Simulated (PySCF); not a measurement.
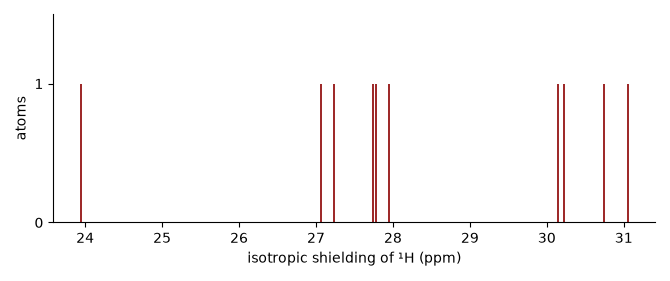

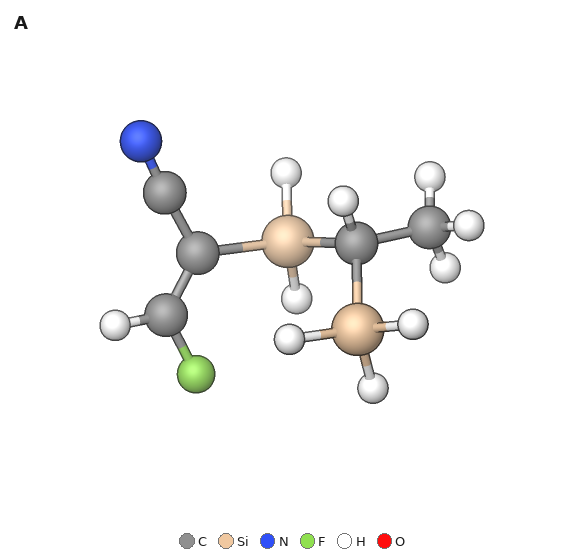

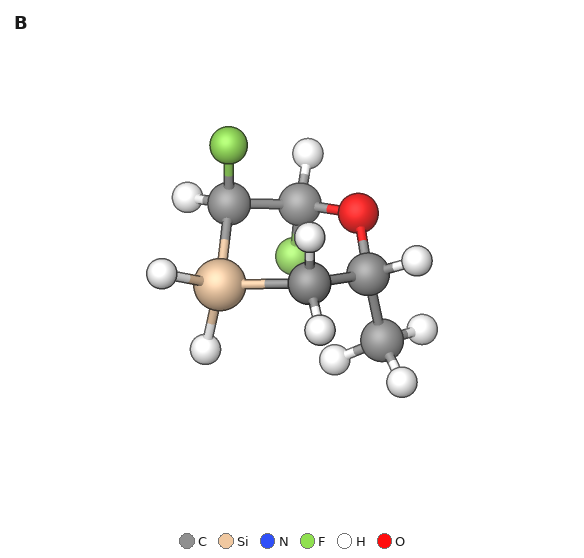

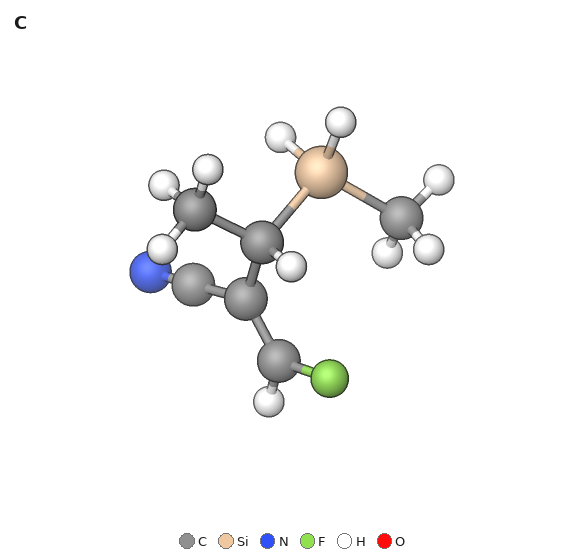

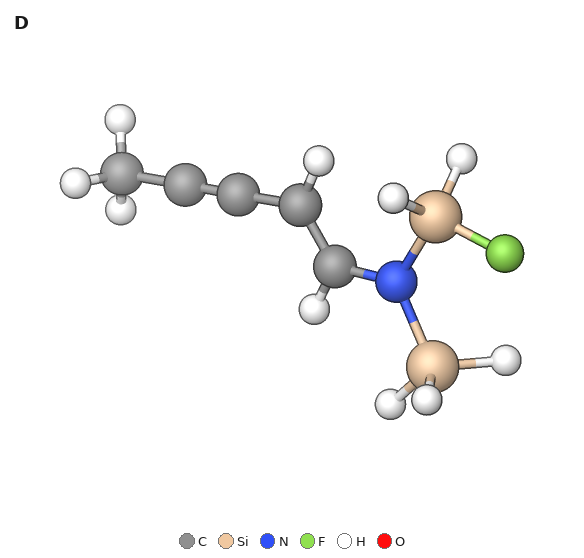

The sticks are computed shieldings of one of the molecules, for one fixed geometry (GFN2-xTB) with near-equal lines merged to their mean. Low shielding means a high chemical shift. Method: GIAO PBE0/pcSseg-1 NMR shielding, non-relativistic, gas phase (PySCF 2.14.0).

### Which molecule gives this pattern?

A, `C[C@H]([SiH3])[SiH2]/C(C#N)=C\F`. Its 10 H atoms give lines at 23.94, 27.06, 27.23, 27.74, 27.78, 27.94, 30.15, 30.22, 30.74, 31.05 ppm.

The geometry is semi-empirical. Around Si such bond lengths and angles can be off by a tenth of an ångström or more and by several degrees, and values that hang on the shape move with them.

Cost: 4 timed runs behind this (PBE0/pcSseg-1 NMR shielding; inputs of 19 atoms) needed 22 to 58 s of wall time each, on one thread of various AMD EPYC and Intel Xeon processors. The hosts were shared, so the times are rough.
